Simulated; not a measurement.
**Simulated STM of Ru(0001)-c(4x2)-Si surface alloy**

What would an STM show on Ru(0001)-c(4x2)-Si surface alloy at several biases?

Calculated with an electronic-structure code; plane-wave DFT, PBE, built-in PAW, in the first sound run; inputs show where later runs differ.

## 1. Starting point

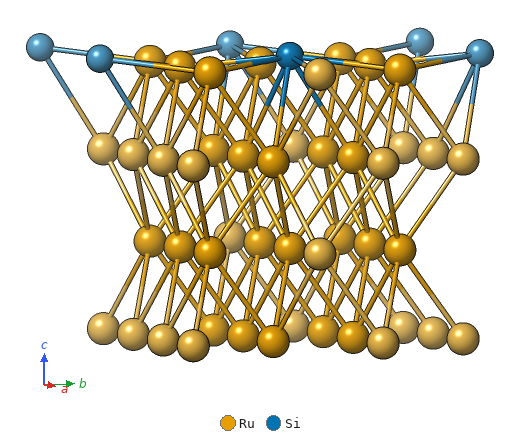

The cell as given, from the side, with the c axis up (ruthenium orange, silicon blue). Some periodic images of atoms are drawn too.

The cell holds 16 atoms: 15 Ru and 1 Si. Its edges and angles: a = 5.400 Å, b = 4.677 Å, c = 23.715 Å, α = 90.0°, β = 90.0°, γ = 90.0°. Vacuum lies along c.

## 2. Relaxing the slab

The structure is relaxed first, because levels and dipoles at a surface follow the positions of the outer atoms.

Contents of input.yaml:

```yaml
crystal:
  lattice:
    - [5.4, 0.0, 0.0]
    - [0.0, 4.6765371804, 0.0]
    - [0.0, 0.0, 23.7152]
  atoms:
    - { symbol: Ru, position: [0.0, 0.33333333, 0.3584199163] }
    - { symbol: Ru, position: [0.25, 0.83333333, 0.3584199163] }
    - { symbol: Ru, position: [0.5, 0.33333333, 0.3584199163] }
    - { symbol: Ru, position: [0.75, 0.83333333, 0.3584199163] }
    - { symbol: Ru, position: [0.0, 0.0, 0.4485899339] }
    - { symbol: Ru, position: [0.25, 0.5, 0.4485899339] }
    - { symbol: Ru, position: [0.5, 0.0, 0.4485899339] }
    - { symbol: Ru, position: [0.75, 0.5, 0.4485899339] }
    - { symbol: Ru, position: [0.0, 0.33333333, 0.5387599514] }
    - { symbol: Ru, position: [0.25, 0.83333333, 0.5387599514] }
    - { symbol: Ru, position: [0.5, 0.33333333, 0.5387599514] }
    - { symbol: Ru, position: [0.75, 0.83333333, 0.5387599514] }
    - { symbol: Ru, position: [0.0, 0.0, 0.628929969] }
    - { symbol: Ru, position: [0.25, 0.5, 0.628929969] }
    - { symbol: Ru, position: [0.5, 0.0, 0.628929969] }
    - { symbol: Si, position: [0.75, 0.5, 0.6415800837] }
kpoints:
  mp_grid: { grid: [5, 6, 1] }
hamiltonian:
  xc: pbe
scf:
  occupations: { method: fermi_dirac, width: 0.1 }
  convergence: { dr2_threshold: 1.0e-08 }
efield:
  axis: 3
  dipole_correction: true
  ramp_position: 0.97
  ramp_width: 0.06
relax:
  f_tol: 0.015
  max_steps: 90
  constraints: [{ sites: [0, 1, 2, 3, 4, 5, 6, 7] }]
output:
  write_potential: true
  write_density: true
  volumetric_format: npy
```

Run with:

```sh
$ dft run input.yaml --threads 4 --pin off --max-ram 6144MiB --backend cpu --events-out ev --progress --plain --runs-dir out
```

Numbers of over 12 decimals in the logs are rounded to 6 here.

The program printed:

```text
Engine: dft, aarch64-unknown-linux-gnu
Pseudopotentials: kind: paw
Pseudopotential: Ru, paw, valence charge 16, recommended cutoff 420 eV (normal), Ru.paw
Pseudopotential: Si, paw, valence charge 4, recommended cutoff 420 eV (normal), Si.paw
Functional definition: PBE
  parameter kappa = 0.804
  parameter beta = 0.066725
  exchange = pbe_x(kappa = kappa, mu = beta*pi^2/3)
  correlation = pbe_c(beta = beta)
Crystal: 16 atoms, lattice volume = 598.887 Å³
Basis set: ecut = 420 eV, 11671 PW (Γ), exchange–correlation on 80×64×320 points (8 copies of the dense FFT grid, shifted against one another)
Bands: 147, of which v1, the nominal top of the filled ones, is band 122 counted from 1 (121 counted from 0)
Symmetry: 2 space group operations
Space group: Pm (ITA 6), of the structure as read, at distance tolerance 8.4e-5 Å
k-points: 12 of 30 (time reversal used)
Non-local potential: Ru, projectors of the file, l = 0: 3, l = 1: 2, l = 2: 2, l = 3: 1
Non-local potential: Si, projectors of the file, l = 0: 2, l = 1: 2, l = 2: 2
PAW form: soft (Blöchl's): semilocal exchange-correlation on the pseudo side does not see the compensation charge
PAW one-centre angular grid: Ru, 590 points (default); XC on 64 Gauss nodes
PAW one-centre angular grid: Si, 110 points (default); XC on 64 Gauss nodes
Initial density: superposition of atomic densities (neutral atoms: chi_scale 0, normalization atom), corrected by the library's trained network
Initial wavefunctions: pseudopotential atomic-orbital guess
Functional: x = pbe(κ = 0.804, μ = 0.219515), c = pbe(β = 0.066725)
SCF iter   1: F=—  HF=-88809.454682 eV  |F-HF|=—  |Δ(HF+E_count)|=         —  Δρ=8.97e-3  dr2=1.91e0  ethr=1.77e-3  p=0.044 e·Å  D=1.33e-2 V/Å  ΔV_dip=-0.32 eV  dr2_dipole=1.09e-1  V_vac-E_F(+/−)=4.44/4.76 eV  ⟨swp⟩=7.8  Hψ=7317  notcnv=0  defer=1
efield: sawtooth ramp at fractional position 0.9700 (set: `efield.ramp_position`, or a place that a band, a saddle search or an elastic batch's reference lends), width 0.0600; the density the first Hamiltonian is built on has a dipole p = 0.044 e·Å; the dipole correction subtracts the counter field D = 1.33e-2 V/Å, which shifts the + side's vacuum level by -0.32 eV against the − side's; the planar-averaged density in the ramp window peaks in size at 1.1e-5 e/Å³
preconditioner: auto → LDOS  [metal: Δε(μ)=0.041 eV  Ē_g=4.414 eV  σ=0.100 eV  W_gap=0.10  n_scr=126 (ndim 8)  ℏωp=16.9 eV  f_vac=0.570  D(μ)=17.90/eV (n_scr^D=120)  β→1.0]
SCF iter   2: F=—  HF=-88809.426444 eV  |F-HF|=—  |Δ(HF+E_count)|=   2.82e-2  Δρ=3.48e-3  dr2=1.03e-1  ethr=7.84e-4  p=0.028 e·Å  D=8.38e-3 V/Å  ΔV_dip=-0.20 eV  dr2_dipole=1.01e-3  V_vac-E_F(+/−)=4.78/4.97 eV  ⟨swp⟩=1.9  Hψ=2081  notcnv=0  defer=1
SCF iter   3: F=—  HF=-88809.417520 eV  |F-HF|=—  |Δ(HF+E_count)|=   8.92e-3  Δρ=9.73e-4  dr2=8.20e-3  ethr=4.23e-5  p=0.035 e·Å  D=1.05e-2 V/Å  ΔV_dip=-0.25 eV  dr2_dipole=1.28e-5  V_vac-E_F(+/−)=4.79/5.03 eV  ⟨swp⟩=2.0  Hψ=2520  notcnv=0  defer=1
SCF iter   4: F=—  HF=-88809.416715 eV  |F-HF|=—  |Δ(HF+E_count)|=   8.05e-4  Δρ=2.29e-4  dr2=9.22e-4  ethr=3.36e-6  p=0.034 e·Å  D=1.03e-2 V/Å  ΔV_dip=-0.24 eV  dr2_dipole=5.84e-6  V_vac-E_F(+/−)=4.80/5.05 eV  ⟨swp⟩=2.0  Hψ=2543  notcnv=0  defer=1
SCF iter   5: F=—  HF=-88809.416620 eV  |F-HF|=—  |Δ(HF+E_count)|=   9.55e-5  Δρ=7.95e-5  dr2=1.35e-4  ethr=3.78e-7  p=0.035 e·Å  D=1.06e-2 V/Å  ΔV_dip=-0.25 eV  dr2_dipole=7.07e-6  V_vac-E_F(+/−)=4.81/5.06 eV  ⟨swp⟩=3.2  Hψ=3308  notcnv=0  defer=1
SCF iter   6: F=—  HF=-88809.416604 eV  |F-HF|=—  |Δ(HF+E_count)|=   1.54e-5  Δρ=3.60e-5  dr2=1.43e-5  ethr=5.55e-8  p=0.036 e·Å  D=1.08e-2 V/Å  ΔV_dip=-0.26 eV  dr2_dipole=1.10e-6  V_vac-E_F(+/−)=4.81/5.07 eV  ⟨swp⟩=2.0  Hψ=2521  notcnv=0  defer=1
SCF iter   7: F=—  HF=-88809.416656 eV  |F-HF|=—  |Δ(HF+E_count)|=   5.17e-5  Δρ=1.44e-5  dr2=2.85e-6  ethr=5.88e-9  p=0.036 e·Å  D=1.08e-2 V/Å  ΔV_dip=-0.26 eV  dr2_dipole=2.50e-8  V_vac-E_F(+/−)=4.82/5.07 eV  ⟨swp⟩=3.0  Hψ=3290  notcnv=0  defer=1
SCF iter   8: F=—  HF=-88809.416657 eV  |F-HF|=—  |Δ(HF+E_count)|=   1.44e-6  Δρ=6.47e-6  dr2=1.78e-7  ethr=1.17e-9  p=0.036 e·Å  D=1.09e-2 V/Å  ΔV_dip=-0.26 eV  dr2_dipole=4.77e-10  V_vac-E_F(+/−)=4.82/5.08 eV  ⟨swp⟩=2.5  Hψ=2792  notcnv=0  defer=1
SCF iter   9: F=—  HF=-88809.416659 eV  |F-HF|=—  |Δ(HF+E_count)|=   1.17e-6  Δρ=1.42e-6  dr2=2.65e-8  ethr=7.28e-11  p=0.036 e·Å  D=1.09e-2 V/Å  ΔV_dip=-0.26 eV  dr2_dipole=3.36e-10  V_vac-E_F(+/−)=4.82/5.08 eV  ⟨swp⟩=3.4  Hψ=3688  notcnv=0  defer=1
SCF iter  10: F=-88809.416659 eV  HF=-88809.416659 eV  |F-HF|=1.39e-8  |Δ(HF+E_count)|=   4.48e-8  Δρ=5.16e-7  dr2=2.63e-9  ethr=4.10e-12  p=0.036 e·Å  D=1.09e-2 V/Å  ΔV_dip=-0.26 eV  dr2_dipole=9.68e-11  V_vac-E_F(+/−)=4.82/5.08 eV  ⟨swp⟩=10.0  Hψ=12376  notcnv=0
SCF 1 converged in 10 iterations: F = -88809.416659 eV  dr2 = 2.63e-9
  greatest PAW one-centre occupation: 0.998 electrons in one spin orbital (limit 2), on the Ru atom at site 14 (counted from 0), in its partial waves of l = 0
relax step   1: F+E_penalty+E_count = -88809.41665869 eV  Δ(F+E_penalty+E_count) = +0.000e0 eV  max|allowed force component| = 1.171e0 eV/Å  Δτ_max = 0.0000 Å  (10 SCF iters, accepted)
Initial density: handed on by an earlier stage of this run
Initial wavefunctions: those handed on with the density
iter 1 solved again at ethr=5.51e-5 eV; its pass at ethr=3.10e-3 eV (dr2=1.34e-1 eV) is discarded
SCF iter   1: F=—  HF=-88809.632841 eV  |F-HF|=—  |Δ(HF+E_count)|=         —  Δρ=2.85e-3  dr2=1.61e-1  ethr=5.51e-5  p=0.036 e·Å  D=1.09e-2 V/Å  ΔV_dip=-0.26 eV  dr2_dipole=6.13e-3  V_vac-E_F(+/−)=4.82/5.08 eV  ⟨swp⟩=2.0  Hψ=6364  notcnv=0  defer=2
efield: sawtooth ramp at fractional position 0.9700 (set: `efield.ramp_position`, or a place that a band, a saddle search or an elastic batch's reference lends), width 0.0600; the density the first Hamiltonian is built on has a dipole p = 0.036 e·Å; the dipole correction subtracts the counter field D = 1.09e-2 V/Å, which shifts the + side's vacuum level by -0.26 eV against the − side's; the planar-averaged density in the ramp window peaks in size at 2.4e-6 e/Å³
preconditioner: auto → LDOS  [metal: Δε(μ)=0.007 eV  Ē_g=4.449 eV  σ=0.100 eV  W_gap=0.02  n_scr=126 (ndim 8)  ℏωp=16.9 eV  f_vac=0.571  D(μ)=18.34/eV (n_scr^D=126)  β→1.0]
SCF iter   2: F=—  HF=-88809.633111 eV  |F-HF|=—  |Δ(HF+E_count)|=   2.71e-4  Δρ=2.22e-3  dr2=8.78e-2  ethr=5.51e-5  p=0.039 e·Å  D=1.18e-2 V/Å  ΔV_dip=-0.28 eV  dr2_dipole=2.09e-3  V_vac-E_F(+/−)=4.79/5.07 eV  ⟨swp⟩=2.2  Hψ=2770  notcnv=0  defer=2
[...]
SCF iter   9: F=-88809.649196 eV  HF=-88809.649196 eV  |F-HF|=4.03e-8  |Δ(HF+E_count)|=   1.74e-7  Δρ=9.16e-7  dr2=6.13e-9  ethr=4.10e-12  p=0.038 e·Å  D=1.14e-2 V/Å  ΔV_dip=-0.27 eV  dr2_dipole=9.95e-11  V_vac-E_F(+/−)=4.81/5.08 eV  ⟨swp⟩=10.9  Hψ=13152  notcnv=0
SCF 3 converged in 9 iterations: F = -88809.649196 eV  dr2 = 6.13e-9
relax step   3: F+E_penalty+E_count = -88809.64919558 eV  Δ(F+E_penalty+E_count) = -3.236e-2 eV  max|allowed force component| = 9.313e-2 eV/Å  Δτ_max = 0.1368 Å  (9 SCF iters, accepted)
[...]
relax step   4: F+E_penalty+E_count = -88809.65071017 eV  Δ(F+E_penalty+E_count) = -1.515e-3 eV  max|allowed force component| = 2.599e-2 eV/Å  Δτ_max = 0.0152 Å  (8 SCF iters, accepted)
SCF iter   1: F=—  HF=-88809.650835 eV  |F-HF|=—  |Δ(HF+E_count)|=         —  Δρ=2.03e-4  dr2=9.66e-4  ethr=3.68e-6  p=0.037 e·Å  D=1.12e-2 V/Å  ΔV_dip=-0.27 eV  dr2_dipole=2.58e-4  V_vac-E_F(+/−)=4.82/5.08 eV  ⟨swp⟩=2.0  Hψ=2410  notcnv=0  defer=2
efield: sawtooth ramp at fractional position 0.9700 (set: `efield.ramp_position`, or a place that a band, a saddle search or an elastic batch's reference lends), width 0.0600; the density the first Hamiltonian is built on has a dipole p = 0.037 e·Å; the dipole correction subtracts the counter field D = 1.12e-2 V/Å, which shifts the + side's vacuum level by -0.27 eV against the − side's; the planar-averaged density in the ramp window peaks in size at 2.6e-6 e/Å³
preconditioner: auto → LDOS  [metal: Δε(μ)=0.019 eV  Ē_g=4.466 eV  σ=0.100 eV  W_gap=0.05  n_scr=126 (ndim 8)  ℏωp=16.9 eV  f_vac=0.573  D(μ)=18.41/eV (n_scr^D=126)  β→1.0]
SCF iter   2: F=—  HF=-88809.650808 eV  |F-HF|=—  |Δ(HF+E_count)|=   2.68e-5  Δρ=8.94e-5  dr2=5.48e-5  ethr=3.96e-7  p=0.037 e·Å  D=1.12e-2 V/Å  ΔV_dip=-0.27 eV  dr2_dipole=4.84e-7  V_vac-E_F(+/−)=4.82/5.08 eV  ⟨swp⟩=2.2  Hψ=2707  notcnv=0  defer=2
SCF iter   3: F=—  HF=-88809.650815 eV  |F-HF|=—  |Δ(HF+E_count)|=   7.03e-6  Δρ=4.51e-5  dr2=1.92e-5  ethr=2.25e-8  p=0.037 e·Å  D=1.13e-2 V/Å  ΔV_dip=-0.27 eV  dr2_dipole=8.50e-9  V_vac-E_F(+/−)=4.82/5.08 eV  ⟨swp⟩=3.3  Hψ=4010  notcnv=0  defer=2
SCF iter   4: F=—  HF=-88809.650830 eV  |F-HF|=—  |Δ(HF+E_count)|=   1.54e-5  Δρ=8.90e-6  dr2=4.68e-7  ethr=7.86e-9  p=0.037 e·Å  D=1.12e-2 V/Å  ΔV_dip=-0.27 eV  dr2_dipole=1.15e-10  V_vac-E_F(+/−)=4.82/5.08 eV  ⟨swp⟩=2.4  Hψ=2545  notcnv=0  defer=2
SCF iter   5: F=—  HF=-88809.650830 eV  |F-HF|=—  |Δ(HF+E_count)|=   1.17e-7  Δρ=2.39e-6  dr2=3.47e-8  ethr=1.92e-10  p=0.037 e·Å  D=1.12e-2 V/Å  ΔV_dip=-0.27 eV  dr2_dipole=1.45e-10  V_vac-E_F(+/−)=4.82/5.08 eV  ⟨swp⟩=3.2  Hψ=3868  notcnv=0  defer=2
SCF iter   6: F=-88809.650831 eV  HF=-88809.650831 eV  |F-HF|=8.27e-8  |Δ(HF+E_count)|=   2.84e-7  Δρ=9.05e-7  dr2=4.89e-9  ethr=4.10e-12  p=0.037 e·Å  D=1.12e-2 V/Å  ΔV_dip=-0.27 eV  dr2_dipole=1.88e-14  V_vac-E_F(+/−)=4.82/5.08 eV  ⟨swp⟩=10.7  Hψ=13036  notcnv=0
SCF 5 converged in 6 iterations: F = -88809.650831 eV  dr2 = 4.89e-9
relax step   5: F+E_penalty+E_count = -88809.65083061 eV  Δ(F+E_penalty+E_count) = -1.204e-4 eV  max|allowed force component| = 8.136e-3 eV/Å  Δτ_max = 0.0037 Å  (6 SCF iters, accepted)
NSCF: frozen V_eff on 12 k-points
the band table was solved once a step of the walk had ended and its energy, with any forces and stress, was formed, with the checks that follow a solve (7089 applications of the Hamiltonian). They found nothing against the state; the energy, forces and stress were not computed again (output.eigenvalues in the input reference)
WARN: The input density's exchange-correlation potential varies sharply where the density is thin. Do not read a vacuum level from v_tot or v_xc, or from such a field of the output density. On a cell that repeats whose density bears no net charge and no dipole along the vacuum's axis use v_es (v_loc + v_h of the components); under efield.dipole_correction with no amplitude use v_es + v_field, which holds any external [...]
SCF converged after 6 iterations
Free energy (F): -88809.650831 eV
Harris-Foulkes:  -88809.650831 eV  (|F-HF|=8.27e-8)
Internal energy: -88809.045199 eV  (E = F + TS)
E sigma→0 (E₀):  -88809.348015 eV
Entropy (-TS):   -0.605632 eV (-37.852 meV/atom)
Fermi energy:    5.162318 eV
Dipole field:    D = 0.011242 V/Å  (p = 0.037208 e·Å, saw-weighted, corrected)
Work function:   Φ+ = 4.8162 eV   Φ− = 5.0828 eV
Levels:          The Fermi level and band energies are counted from a zero that moves with the ramp; work functions are not
--- Per-component energies (eV) ---
  E_band       = -5162.171476
  E_kinetic    = 7742.111721
  E_local      = -381323.712514  (includes V_loc(G=0)·N_el)
  E_nonlocal   = 5178.856125
  E_hartree    = 185095.885150
  E_xc         = -2902.390107
  E_vxc        = -3619.843478  (∫ρ·V_xc dr)
  E_paw        = -52426.535336  (= ΣΔE_a)
  E_vpaw       = -3332.195405  (= ΣTr[D̂ρ^β])
  E_aug_tail   = -0.002883  (compensation charges beyond the density's cutoff)
  E_efield     = 0.000209  (sawtooth field / dipole correction)
  E_vefield    = 0.849512  (∫n·V_field dr)
  E_ewald      = 149826.742436
  E_smearing   = -0.605632  (= −TS)
  E_closure    = 0.000000  (closes the sum)
  Σ components = -88809.650831   (vs F -88809.650831, Δ=0.00e0)
--- Forces (eV/Å), atoms counted from 1 ---
  atom   1  Ru    -0.08387734    -0.01710184     0.44306310
  atom   2  Ru     0.00000000    -0.10657378     0.67547259
  atom   3  Ru     0.08387734    -0.01710184     0.44306310
  atom   4  Ru     0.00000000     0.10989266     0.54111120
  atom   5  Ru     0.09915310    -0.08187673    -0.59317691
  atom   6  Ru     0.00000000     0.18641577    -0.60426776
  atom   7  Ru    -0.09915310    -0.08187673    -0.59317691
  atom   8  Ru     0.00000000     0.00551424    -0.31013890
  atom   9  Ru     0.00115660     0.00136579     0.00198582
  atom  10  Ru     0.00000000     0.00064978    -0.00304641
  atom  11  Ru    -0.00115660     0.00136579     0.00198582
  atom  12  Ru     0.00000000    -0.00357386    -0.00094846
  atom  13  Ru     0.00326613     0.00582612    -0.00470945
  atom  14  Ru     0.00000000    -0.00813560     0.00755429
  atom  15  Ru    -0.00326613     0.00582612    -0.00470945
  atom  16  Si     0.00000000    -0.00059690    -0.00001300
  max |Σ_I F_I| component: 4.87e-5 eV/Å
--- Band table (eV; the first three rows and the last of 12) ---
  k-point 0: bands = [... 118 lower, 5.0307, 5.0956, 5.1103, 5.2949, 5.4302, 5.5095, 5.5582, 5.7131, ... 21 higher]
  k-point 1: bands = [... 118 lower, 4.9085, 5.0230, 5.1753, 5.3102, 5.4153, 5.5526, 5.6569, 5.7017, ... 21 higher]
  k-point 2: bands = [... 118 lower, 5.0091, 5.1560, 5.2798, 5.4320, 5.4533, 5.5381, 5.5578, 5.7100, ... 21 higher]
  k-point 11: bands = [... 118 lower, 4.8062, 4.8644, 4.9820, 5.1452, 5.1553, 5.2877, 5.3605, 5.5729, ... 21 higher]
--- Relaxed structure (5 steps of the walk, 5 accepted, 0 SCFs on fresh bases) ---
  F+E_penalty+E_count = -88809.65083061 eV   max|allowed force component| = 8.136e-3 eV/Å
  atoms:
    - { symbol: Ru, position: [0.0, 0.33333333, 0.358420] }
    - { symbol: Ru, position: [0.25, 0.83333333, 0.358420] }
    - { symbol: Ru, position: [0.5, 0.33333333, 0.358420] }
    - { symbol: Ru, position: [0.750000, 0.83333333, 0.358420] }
    - { symbol: Ru, position: [0.0, 0.0, 0.4485899339] }
    - { symbol: Ru, position: [0.25, 0.5, 0.4485899339] }
    - { symbol: Ru, position: [0.5, 0.0, 0.4485899339] }
    - { symbol: Ru, position: [0.750000, 0.5, 0.4485899339] }
    - { symbol: Ru, position: [-0.0020491, 0.331014, 0.538845] }
    - { symbol: Ru, position: [0.25, 0.833556, 0.540191] }
    - { symbol: Ru, position: [0.502049, 0.331014, 0.538845] }
    - { symbol: Ru, position: [0.750000, 0.833547, 0.538128] }
    - { symbol: Ru, position: [-0.00401972, 0.000126669, 0.628560] }
    - { symbol: Ru, position: [0.25, 0.500460, 0.627784] }
    - { symbol: Ru, position: [0.504020, 0.000126669, 0.628560] }
    - { symbol: Si, position: [0.750000, 0.502609, 0.627997] }
```

Wall time 3.2 min (4 threads of Arm Neoverse V1, shared host); peak memory 2.1 GiB.

Relaxation path:

| step | energy less that of the first step (eV) | largest force component (eV/Å) |
| --- | --- | --- |
| 1 | 0.0000 | 1.1706 |
| 2 | -0.2002 | 0.5033 |
| 3 | -0.2325 | 0.0931 |
| 4 | -0.2341 | 0.0260 |
| 5 | -0.2342 | 0.0081 |

The run keeps the 2 symmetry operations that it works with, so distortions that break them were not tested.

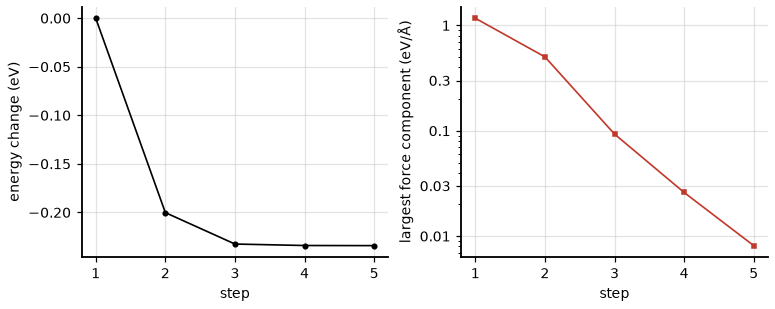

Energy and largest force along the relaxation.

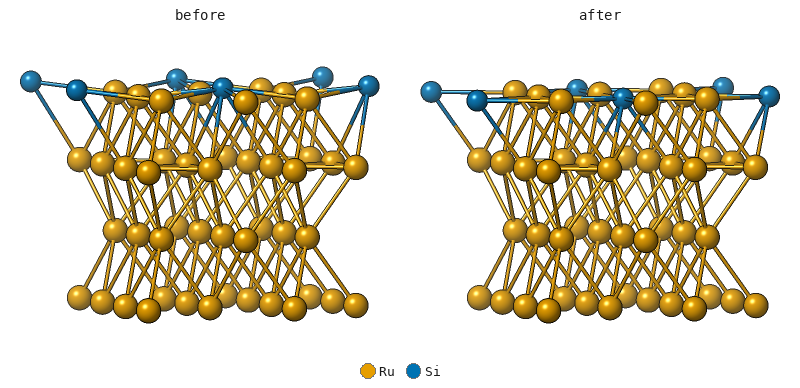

The structure before and after the relaxation, drawn at the same scale.

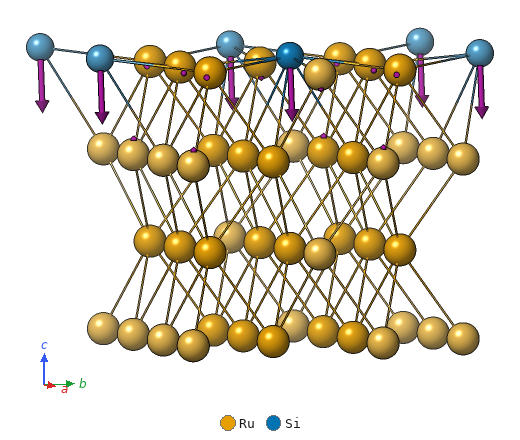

Displacements in the relaxation, exaggerated; the longest in the cell stands for 0.32 Å. Some periodic images of atoms are drawn too.

The atoms that moved most (Å):

| atom | dx | dy | dz | length |
| --- | --- | --- | --- | --- |
| Si16 | 0.000 | 0.012 | -0.322 | 0.322 |
| Ru10 | 0.000 | 0.001 | 0.034 | 0.034 |
| Ru14 | 0.000 | 0.002 | -0.027 | 0.027 |
| Ru13 | -0.022 | 0.001 | -0.009 | 0.023 |
| Ru15 | 0.022 | 0.001 | -0.009 | 0.023 |
| Ru9 | -0.011 | -0.011 | 0.002 | 0.016 |
| Ru11 | 0.011 | -0.011 | 0.002 | 0.016 |
| Ru12 | 0.000 | 0.001 | -0.015 | 0.015 |

Numbers from this step:

| Item | Value |
| --- | --- |
| energy at zero smearing | -88809.3480 eV |
| work function, upper face | 4.816 eV |
| work function, lower face | 5.083 eV |
| dipole along the normal | 0.03721 e·Å |
| step between the vacuum levels | -0.2666 eV |

The relaxation took 5 steps and lowered the energy by 0.23 eV; the largest force on the free atoms ends at 0.0081 eV/Å.

The work function of the upper face is 4.82 eV.

(Continued in part 2 of 3.)

[Logs are printed without paths, hosts, clocks, repeated set-up lines and the standing remarks that a program may print on its own settings, such as how far it seeks lower states.]

[Hosts, paths, dates, database ids (printed as entryN), source tags and the programs' standing remarks are cut or masked in the printed files.]
